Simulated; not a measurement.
Geometry relaxation, with input and output: C3H7Si

System: C3H7Si, multiplicity 2.
Method: wB97X-V/def2-SVP, UKS.

Figures and captions count atoms from 1; the log counts them from 0 in places.

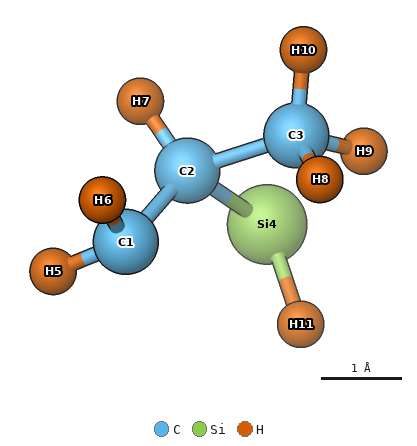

Fig. 1: The input geometry (ball-and-stick view, seen at a tilt; atoms are numbered from 1 in the order of the input). Bond lengths as drawn: C–C 1.51 to 1.53 Å, C–H 1.09 to 1.15 Å, C–Si 1.90 Å and H–Si 1.53 Å.

### Summary

```csv
quantity,value
outcome,converged
total energy,−407.632529 hartree
basis functions,95
largest force,0.010 eV/Å
⟨S²⟩,0.756
SCF solution under orbital rotations,stable
dipole moment,1.22 D
hardware,"1 thread of Arm Neoverse V2, 24 GiB of memory available, shared host"
wall time,3.6 min
peak memory,0.41 GiB
```

### Input file
```yaml
basis:
  gaussian:
    orbitals: def2-SVP
crystal:
  periodic: [false, false, false]
  atoms:
    - {symbol: C, position_ang: [-0.253100, 0.907000, -1.062800]}
    - {symbol: C, position_ang: [0.097600, -0.436300, -0.460200]}
    - {symbol: C, position_ang: [0.789900, -0.357500, 0.904100]}
    - {symbol: Si, position_ang: [-1.169000, -1.505700, 0.467600]}
    - {symbol: H, position_ang: [-0.840100, 0.787500, -1.976500]}
    - {symbol: H, position_ang: [0.640200, 1.486400, -1.322400]}
    - {symbol: H, position_ang: [0.694200, -1.034400, -1.150400]}
    - {symbol: H, position_ang: [0.750400, 0.645900, 1.325000]}
    - {symbol: H, position_ang: [0.284700, -1.010900, 1.698600]}
    - {symbol: H, position_ang: [1.807500, -0.747500, 0.908500]}
    - {symbol: H, position_ang: [-1.874800, -0.288600, 1.067000]}
magnetization:
  spin_polarized: true
  initial_magnetization: 1
hamiltonian:
  xc: {name: wB97X-V}
relax: {}
```

Launched with:
```bash
dft run in.yaml --threads 1 --pin off --max-ram 3480MiB --events-out events.jsonl --progress --plain --runs-dir runs
```

### Output
```
The last accepted step is kept in runs//last_step.txt (removed where the run ends without a failure and the disk answers)
Functional definition: wB97X-V
  name "wB97X-V"
  parameter omega = 0.3/bohr
  parameter cx = 0.167
  parameter cx1 = 0.603
  parameter cx2 = 1.194
  parameter css0 = 0.556
  parameter css1 = -0.257
  parameter cos0 = 1.219
  parameter cos1 = -1.850
  parameter b = 6.0
  parameter c = 0.01
  exchange = spin_sum(e_x_unif_sr(omega)*poly(b97_u_x, 1 - cx, cx1, cx2)) + cx*exact_x_sr(omega) + exact_x_lr(omega)
  correlation = spin_sum(e_c_pw_same_spin*poly(b97_u_same, css0, css1))
      + integral(e_c_pw_opposite_spin*poly(b97_u_opposite, cos0, cos1)) + vv10(b, c)
1058 factors; integrals over basis functions are off by at most 2.8e-4 eV
372 factors; integrals over basis functions are off by at most 3.6e-7 eV
mean field evaluation 1: about -11084.5520 eV, gradient 3.0e1 eV
mean field evaluation 2: about -11084.0134 eV, gradient 3.5e1 eV
mean field evaluation 4: about -11091.5746 eV, gradient 2.1e0 eV
mean field evaluation 8: about -11091.7510 eV, gradient 1.9e-1 eV
mean field evaluation 16: about -11091.7526 eV, gradient 3.9e-3 eV
mean field -11091.75257141 eV, -407.6143887393 hartree, gradient 6.0e-5 eV, S^2 0.752662; 0 other end points of the search recorded, 0 dependent functions left out
the calculation of the forces begins
reference -11091.75256978 eV, -407.6143886794 hartree; 20, 19 occupied and 75, 76 virtual orbitals, 1058 factors
relax step   1: F+E_penalty+E_count = -11091.75257141 eV  Δ(F+E_penalty+E_count) = +0.000e0 eV  max|allowed force component| = 1.602e0 eV/Å  Δτ_max = 0.0000 Å  (36 SCF iters, accepted)
these checks for a lower state are left out or cut short: starts, cluster_reference, orbital_swaps, neighbouring_geometries, increment
1058 factors; integrals over basis functions are off by at most 3.7e-4 eV
372 factors; integrals over basis functions are off by at most 3.8e-7 eV
mean field -11091.98089468 eV, -407.6227794649 hartree, gradient 2.4e-5 eV, S^2 0.753534; 0 other end points of the search recorded, 0 dependent functions left out
[... from here on the field's lines of each further geometry are left out, up to the last ...]
relax step   2: F+E_penalty+E_count = -11091.98089468 eV  Δ(F+E_penalty+E_count) = -2.283e-1 eV  max|allowed force component| = 1.106e0 eV/Å  Δτ_max = 0.1930 Å  (39 SCF iters, accepted)
relax step   3: F+E_penalty+E_count = -11092.05995349 eV  Δ(F+E_penalty+E_count) = -7.906e-2 eV  max|allowed force component| = 6.255e-1 eV/Å  Δτ_max = 0.1222 Å  (38 SCF iters, accepted)
relax step   4: F+E_penalty+E_count = -11092.10440378 eV  Δ(F+E_penalty+E_count) = -4.445e-2 eV  max|allowed force component| = 3.608e-1 eV/Å  Δτ_max = 0.2000 Å  (40 SCF iters, accepted)
relax step   5: F+E_penalty+E_count = -11092.14873581 eV  Δ(F+E_penalty+E_count) = -4.433e-2 eV  max|allowed force component| = 3.476e-1 eV/Å  Δτ_max = 0.2000 Å  (40 SCF iters, accepted)
relax step   6: F+E_penalty+E_count = -11092.18488468 eV  Δ(F+E_penalty+E_count) = -3.615e-2 eV  max|allowed force component| = 4.463e-1 eV/Å  Δτ_max = 0.2000 Å  (41 SCF iters, accepted)
relax step   7: F+E_penalty+E_count = -11092.19053037 eV  Δ(F+E_penalty+E_count) = -5.646e-3 eV  max|allowed force component| = 3.968e-1 eV/Å  Δτ_max = 0.2000 Å  (41 SCF iters, accepted)
relax step   8: F+E_penalty+E_count = -11092.23792143 eV  Δ(F+E_penalty+E_count) = -4.739e-2 eV  max|allowed force component| = 2.437e-1 eV/Å  Δτ_max = 0.2000 Å  (41 SCF iters, accepted)
relax step   9: F+E_penalty+E_count = -11092.24437724 eV  Δ(F+E_penalty+E_count) = -6.456e-3 eV  max|allowed force component| = 1.341e-1 eV/Å  Δτ_max = 0.0737 Å  (41 SCF iters, accepted)
relax step  10: F+E_penalty+E_count = -11092.24454224 eV  Δ(F+E_penalty+E_count) = -1.650e-4 eV  max|allowed force component| = 1.289e-1 eV/Å  Δτ_max = 0.0394 Å  (41 SCF iters, accepted)
relax step  11: F+E_penalty+E_count = -11092.24606619 eV  Δ(F+E_penalty+E_count) = -1.524e-3 eV  max|allowed force component| = 5.159e-2 eV/Å  Δτ_max = 0.0196 Å  (39 SCF iters, accepted)
relax step  12: F+E_penalty+E_count = -11092.24618020 eV  Δ(F+E_penalty+E_count) = -1.140e-4 eV  max|allowed force component| = 2.136e-2 eV/Å  Δτ_max = 0.0038 Å  (33 SCF iters, accepted)
the calculation of the forces begins
reference -11092.24619554 eV, -407.6325290915 hartree; 20, 19 occupied and 75, 76 virtual orbitals, 1058 factors
relax step  13: F+E_penalty+E_count = -11092.24619715 eV  Δ(F+E_penalty+E_count) = -1.695e-5 eV  max|allowed force component| = 6.565e-3 eV/Å  Δτ_max = 0.0028 Å  (29 SCF iters, accepted)
1058 factors; integrals over basis functions are off by at most 6.3e-4 eV
372 factors; integrals over basis functions are off by at most 3.8e-7 eV
mean field evaluation 128: about -11092.0861 eV, gradient 1.4e0 eV
```

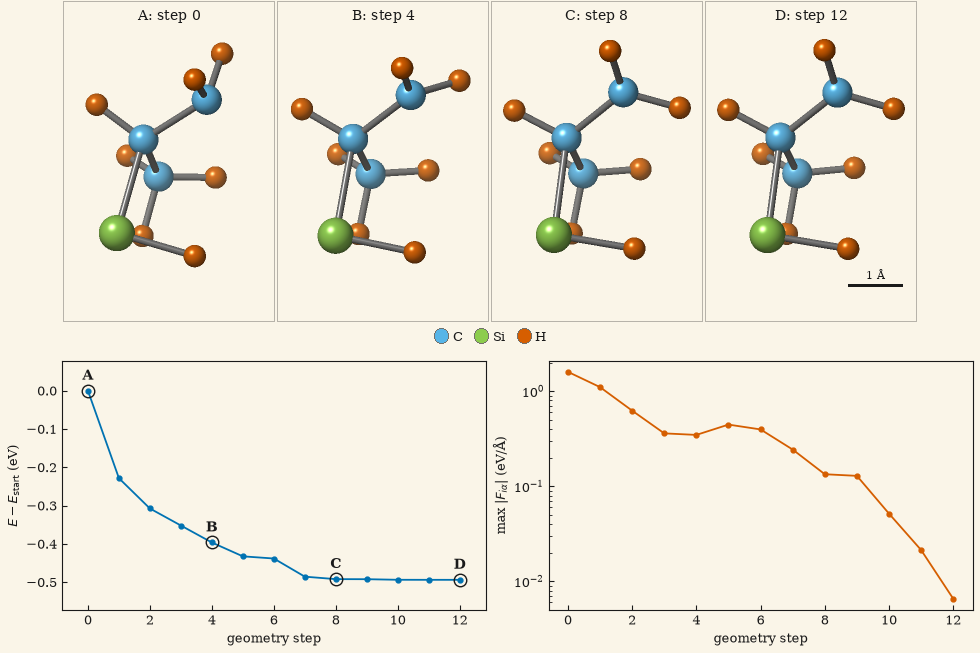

Fig. 2: Frames of the relaxation (ball-and-stick view, seen at an oblique angle) above the curves, on which the letters mark them (the first geometry is step 0 here and step 1 in the log).

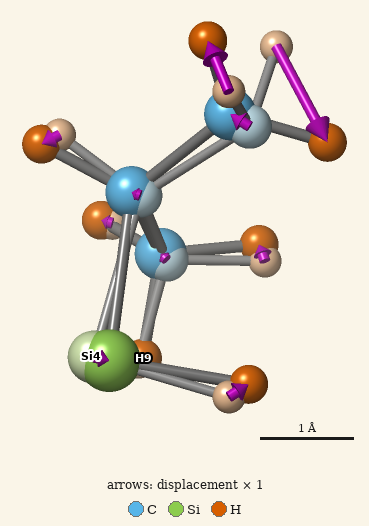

Fig. 3: Start (faint) and end (solid) with the displacements as pink arrows, at true length (ball-and-stick view, seen at an oblique angle). The two geometries are laid on each other by the best rigid fit. The energy falls by 0.494 eV in 12 geometry steps. The largest force component goes from 1.6 to 0.0066 eV/Å. H6 moves most after the best rigid fit: 1.26 Å. By element the largest moves are H 1.26 Å, C 0.25 Å, Si 0.17 Å. Among the contacts that change: C1–C2 1.513 → 1.470 Å, C2–Si4 1.900 → 1.938 Å, C2–C3 1.532 → 1.545 Å, C2–H7 1.091 → 1.101 Å. Among the angles that change: H5–C1–H6 107.3° → 118.1°, C2–C1–H5 111.1° → 120.4°, C2–C1–H6 112.0° → 120.0°. (Atoms are counted from 1 in the order of the input.)

```
mean field -11092.24619715 eV, -407.6325291508 hartree, gradient 8.3e-5 eV, S^2 0.755738; 3 other end points of the search recorded, 0 dependent functions left out
the calculation of the forces begins
reference -11092.24619554 eV, -407.6325290915 hartree; 20, 19 occupied and 75, 76 virtual orbitals, 1058 factors
Total energy: -11092.24619554 eV, -407.6325290915 hartree
Atom 0 at    -0.120847     0.748487    -1.206663 Å, force    -0.004719     0.001535    -0.003320 eV/Å
Atom 1 at     0.131345    -0.516262    -0.502041 Å, force     0.003929    -0.000059    -0.001069 eV/Å
Atom 2 at     0.875531    -0.400754     0.846420 Å, force    -0.006430    -0.003390     0.006565 eV/Å
Atom 3 at    -1.273766    -1.339112     0.549609 Å, force     0.001372     0.001196    -0.000605 eV/Å
Atom 4 at    -0.273991     0.757191    -2.289683 Å, force     0.000489     0.000490    -0.000342 eV/Å
Atom 5 at    -0.392001     1.646208    -0.639818 Å, force     0.000674    -0.000303     0.000044 eV/Å
Atom 6 at     0.603881    -1.269054    -1.151968 Å, force     0.000267     0.000632     0.000236 eV/Å
Atom 7 at     0.951920     0.642182     1.184330 Å, force    -0.000063     0.000581    -0.001536 eV/Å
Atom 8 at     0.349259    -0.947544     1.700813 Å, force     0.001937     0.000753     0.000694 eV/Å
Atom 9 at     1.868041    -0.874816     0.831293 Å, force     0.001949    -0.001729    -0.001186 eV/Å
Atom 10 at    -1.791872    -0.000625     1.076208 Å, force     0.000594     0.000295     0.000518 eV/Å
Dipole moment:     0.236626     0.081182     0.038922 e Å
```

### Trajectory as extended XYZ (Å, eV, eV/Å), 13 frames, from step=1 to step=13
```
11
Properties=species:S:1:pos:R:3:forces:R:3 step=1 energy=-11091.75257
C    -0.2531    0.9070   -1.0628    1.0801  -1.6017  -0.9959
C     0.0976   -0.4363   -0.4602   -0.5802   0.8371   0.5521
C     0.7899   -0.3575    0.9041   -0.0025  -0.1635   0.0698
Si   -1.1690   -1.5057    0.4676   -0.3458  -0.1407   0.0618
H    -0.8401    0.7875   -1.9765   -0.7413   0.2906   0.0009
H     0.6402    1.4864   -1.3224    0.0505   0.7909   0.5214
H     0.6942   -1.0344   -1.1504    0.2004  -0.1874  -0.4333
H     0.7504    0.6459    1.3250    0.0132   0.3367   0.1423
H     0.2847   -1.0109    1.6986    0.0114  -0.0089   0.0574
H     1.8075   -0.7475    0.9085    0.3551  -0.1114   0.0105
H    -1.8748   -0.2886    1.0670   -0.0409  -0.0418   0.0131
11
Properties=species:S:1:pos:R:3:forces:R:3 step=2 energy=-11091.98090
C    -0.2040    0.8231   -1.1584    1.1059   0.5841  -0.3444
C     0.1097   -0.4750   -0.4612   -0.1795   0.6868  -0.3265
C     0.8073   -0.3642    0.9052    0.0201   0.0105   0.0462
Si   -1.1933   -1.5006    0.4835   -0.2225  -0.1502   0.0184
H    -0.8857    0.8223   -2.0348    0.1663  -0.0932   0.4402
H     0.6037    1.6398   -1.2110   -1.1048  -0.9670   0.2923
H     0.6965   -1.1110   -1.1431    0.0424  -0.2278  -0.0376
H     0.7838    0.6587    1.3010    0.0059   0.0805   0.0136
H     0.2890   -0.9899    1.7159    0.0405   0.0493  -0.0386
H     1.8265   -0.7711    0.9216    0.0891  -0.0067  -0.0184
H    -1.9060   -0.2863    1.0800    0.0367   0.0338  -0.0452
11
Properties=species:S:1:pos:R:3:forces:R:3 step=3 energy=-11092.05995
C    -0.1733    0.7935   -1.1747    0.4430   0.4355  -0.0377
C     0.1179   -0.4923   -0.4718    0.0366   0.4052  -0.3084
C     0.8166   -0.3597    0.8928    0.0301  -0.0704   0.0819
Si   -1.2065   -1.4941    0.4757   -0.1714  -0.0412   0.0376
H    -0.8859    0.8189   -2.0152    0.1428  -0.0660   0.1745
H     0.5397    1.6603   -1.1090   -0.5862  -0.6255   0.0868
H     0.6936   -1.1607   -1.1390    0.0023  -0.1261   0.0349
H     0.8008    0.6734    1.2675   -0.0008   0.0110  -0.0096
H     0.2911   -0.9653    1.7124    0.0585   0.0570  -0.0248
H     1.8352   -0.7727    0.9164    0.0320   0.0134  -0.0135
H    -1.9017   -0.2555    1.0435    0.0132   0.0071  -0.0216
11
Properties=species:S:1:pos:R:3:forces:R:3 step=4 energy=-11092.10440
C    -0.1866    0.7779   -1.1715    0.3608   0.2992   0.0719
C     0.1276   -0.5000   -0.4834   -0.0259   0.0428  -0.0583
C     0.8352   -0.3690    0.8790   -0.0426   0.0660   0.0104
Si   -1.2314   -1.4741    0.4813    0.1098  -0.1053  -0.0895
H    -0.8100    0.7838   -2.0739    0.0509  -0.0510   0.0409
H     0.4059    1.6951   -0.9644   -0.3520  -0.3478   0.0048
H     0.6966   -1.1846   -1.1399   -0.0983  -0.0929  -0.0290
H     0.8567    0.6803    1.2069    0.0239  -0.0276   0.0966
H     0.2911   -0.9247    1.7167    0.0173   0.0474   0.0029
H     1.8406   -0.8143    0.9167   -0.0010   0.0211  -0.0699
H    -1.8983   -0.2247    1.0309   -0.0429   0.1481   0.0193
11
Properties=species:S:1:pos:R:3:forces:R:3 step=5 energy=-11092.14874
C    -0.1750    0.7598   -1.1861    0.2264   0.3264   0.0499
C     0.1254   -0.5072   -0.4871    0.0373   0.0298  -0.0821
C     0.8450   -0.3740    0.8671   -0.0309   0.0797  -0.0494
Si   -1.2414   -1.4361    0.5168    0.0174  -0.0976  -0.1052
H    -0.6811    0.7439   -2.1594    0.0709  -0.0018   0.0728
H     0.2516    1.7228   -0.8403   -0.2882  -0.3476  -0.0706
H     0.6520   -1.2202   -1.1475   -0.0462  -0.0769   0.0337
H     0.8432    0.6674    1.2211    0.0355  -0.0310   0.0251
H     0.3230   -0.9609    1.6957    0.0222   0.0016   0.0935
H     1.8624   -0.7939    0.8841   -0.0262   0.0067  -0.0370
H    -1.8777   -0.1557    1.0342   -0.0180   0.1105   0.0693
11
Properties=species:S:1:pos:R:3:forces:R:3 step=6 energy=-11092.18489
C    -0.1342    0.7370   -1.2064    0.1469   0.4463   0.0617
C     0.1309   -0.5228   -0.4920   -0.0538   0.0387  -0.1269
C     0.8525   -0.3808    0.8558    0.0857  -0.0137   0.1485
Si   -1.2889   -1.3784    0.5010   -0.0673  -0.0608   0.0773
H    -0.5595    0.7252   -2.2179    0.0875   0.0204   0.0986
H     0.0835    1.7154   -0.7321   -0.2256  -0.3946  -0.1958
H     0.6316   -1.2668   -1.1397   -0.0954  -0.0348   0.0705
H     0.8046    0.6565    1.2201    0.0822  -0.0571   0.0298
H     0.3834   -1.0112    1.6830   -0.0478   0.0443  -0.0414
H     1.8910   -0.7503    0.8471   -0.0377   0.0584  -0.0318
H    -1.8674   -0.0779    1.0797    0.1254  -0.0470  -0.0905
11
Properties=species:S:1:pos:R:3:forces:R:3 step=7 energy=-11092.19053
C    -0.1214    0.7562   -1.2105    0.0159  -0.1475   0.1509
C     0.1022   -0.5059   -0.4766    0.1677  -0.1378  -0.2051
C     0.8711   -0.3718    0.8621   -0.0338  -0.2301  -0.0919
Si   -1.2796   -1.4168    0.5272   -0.0615   0.3968   0.0350
H    -0.4186    0.7479   -2.2661    0.0394  -0.0015   0.1045
H    -0.1076    1.7154   -0.6731   -0.0958  -0.1372  -0.0907
H     0.5451   -1.2994   -1.1089    0.1818   0.2688  -0.0298
H     0.9212    0.6648    1.2282   -0.0736  -0.0125  -0.1020
H     0.3893   -0.9589    1.7102    0.0036   0.0394  -0.0177
H     1.8841   -0.8014    0.8035   -0.0394   0.0297   0.0443
H    -1.8582   -0.0841    1.0026   -0.1044  -0.0681   0.2024
11
Properties=species:S:1:pos:R:3:forces:R:3 step=8 energy=-11092.23792
C    -0.1288    0.7398   -1.2076    0.0261   0.0916   0.0792
C     0.1152   -0.5244   -0.4930    0.2437   0.0327  -0.1546
C     0.8727   -0.3944    0.8523   -0.0422   0.0087   0.0173
Si   -1.2998   -1.3489    0.5143   -0.0357  -0.1491   0.0972
H    -0.3147    0.7513   -2.2866    0.0062  -0.0160   0.0493
H    -0.2972    1.6634   -0.6370   -0.0337  -0.0849  -0.0844
H     0.5988   -1.2791   -1.1408   -0.0692   0.0822   0.0667
H     0.9310    0.6499    1.1952   -0.0136  -0.0268  -0.0668
H     0.3715   -0.9473    1.7103   -0.0273  -0.0434  -0.0410
H     1.8780   -0.8386    0.8184    0.0152  -0.0118  -0.0031
H    -1.7992   -0.0258    1.0729   -0.0696   0.1167   0.0400
11
Properties=species:S:1:pos:R:3:forces:R:3 step=9 energy=-11092.24438
C    -0.1125    0.7477   -1.2095   -0.0153   0.0314   0.0141
C     0.1351   -0.5126   -0.4958   -0.1072  -0.0697  -0.1341
C     0.8751   -0.4020    0.8482    0.1092   0.0638   0.0883
Si   -1.2875   -1.3327    0.5372    0.0591  -0.0619  -0.0232
H    -0.2952    0.7466   -2.2885    0.0158  -0.0086   0.0140
H    -0.3695    1.6522   -0.6464    0.0040   0.0017  -0.0005
H     0.5973   -1.2724   -1.1446    0.0308  -0.0060  -0.0061
H     0.9308    0.6383    1.1993    0.0155  -0.0009  -0.0111
H     0.3640   -0.9662    1.6957   -0.0550  -0.0419   0.0248
H     1.8788   -0.8542    0.8282   -0.0203   0.0110  -0.0074
H    -1.7889    0.0009    1.0748   -0.0366   0.0811   0.0410
11
Properties=species:S:1:pos:R:3:forces:R:3 step=10 energy=-11092.24454
C    -0.1225    0.7485   -1.2076   -0.0051  -0.0266  -0.0016
C     0.1297   -0.5193   -0.5067    0.1112   0.0612  -0.0199
C     0.8721   -0.3998    0.8439   -0.0205  -0.0292  -0.0153
Si   -1.2568   -1.3453    0.5584   -0.1289   0.0847   0.0523
H    -0.2794    0.7603   -2.2897   -0.0015   0.0001  -0.0111
H    -0.3820    1.6477   -0.6382   -0.0090  -0.0001   0.0063
H     0.6081   -1.2681   -1.1588   -0.0226   0.0175   0.0323
H     0.9468    0.6430    1.1821    0.0141   0.0041  -0.0154
H     0.3369   -0.9414    1.6989    0.0375  -0.0034   0.0116
H     1.8621   -0.8801    0.8369   -0.0155   0.0093   0.0023
H    -1.7874    0.0004    1.0792    0.0404  -0.1176  -0.0416
11
Properties=species:S:1:pos:R:3:forces:R:3 step=11 energy=-11092.24607
C    -0.1194    0.7484   -1.2086   -0.0147   0.0275   0.0212
C     0.1318   -0.5161   -0.5027   -0.0130   0.0176   0.0067
C     0.8750   -0.4005    0.8458   -0.0516  -0.0063   0.0428
Si   -1.2736   -1.3392    0.5503    0.0086   0.0019  -0.0046
H    -0.2769    0.7561   -2.2913    0.0028  -0.0001   0.0099
H    -0.3860    1.6485   -0.6411    0.0082  -0.0324  -0.0231
H     0.6037   -1.2692   -1.1520    0.0057  -0.0128  -0.0066
H     0.9478    0.6419    1.1864    0.0007  -0.0006  -0.0051
H     0.3486   -0.9510    1.7005    0.0230   0.0201  -0.0362
H     1.8682   -0.8714    0.8313    0.0265  -0.0164  -0.0007
H    -1.7917   -0.0017    1.0799    0.0039   0.0016  -0.0045
11
Properties=species:S:1:pos:R:3:forces:R:3 step=12 energy=-11092.24618
C    -0.1219    0.7485   -1.2069    0.0082  -0.0097  -0.0032
C     0.1318   -0.5159   -0.5022   -0.0082  -0.0094  -0.0023
C     0.8747   -0.4010    0.8469    0.0214   0.0080  -0.0071
Si   -1.2731   -1.3390    0.5498   -0.0023  -0.0024  -0.0025
H    -0.2751    0.7570   -2.2899   -0.0006   0.0011   0.0000
H    -0.3894    1.6472   -0.6402   -0.0038   0.0055   0.0037
H     0.6042   -1.2693   -1.1517   -0.0011   0.0064   0.0002
H     0.9506    0.6423    1.1840   -0.0020  -0.0040   0.0055
H     0.3491   -0.9490    1.7007   -0.0020   0.0016   0.0046
H     1.8682   -0.8740    0.8315   -0.0105   0.0017   0.0007
H    -1.7916   -0.0008    1.0766    0.0010   0.0012   0.0006
11
Properties=species:S:1:pos:R:3:forces:R:3 step=13 energy=-11092.24620
C    -0.1208    0.7485   -1.2067   -0.0047   0.0015  -0.0033
C     0.1313   -0.5163   -0.5020    0.0039  -0.0001  -0.0011
C     0.8755   -0.4008    0.8464   -0.0064  -0.0034   0.0066
Si   -1.2738   -1.3391    0.5496    0.0014   0.0012  -0.0006
H    -0.2740    0.7572   -2.2897    0.0005   0.0005  -0.0003
H    -0.3920    1.6462   -0.6398    0.0007  -0.0003   0.0000
H     0.6039   -1.2691   -1.1520    0.0003   0.0006   0.0002
H     0.9519    0.6422    1.1843   -0.0001   0.0006  -0.0015
H     0.3493   -0.9475    1.7008    0.0019   0.0008   0.0007
H     1.8680   -0.8748    0.8313    0.0019  -0.0017  -0.0012
H    -1.7919   -0.0006    1.0762    0.0006   0.0003   0.0005
```

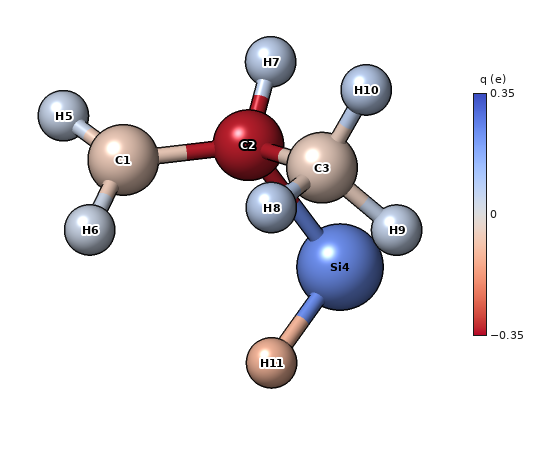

Fig. 4: Mulliken charges, as the colour of each atom (ball-and-stick view, seen at a tilt; atoms are numbered from 1 in the order of the input). By element: C −0.33 to −0.05, Si +0.23 and H −0.12 to +0.07 e.
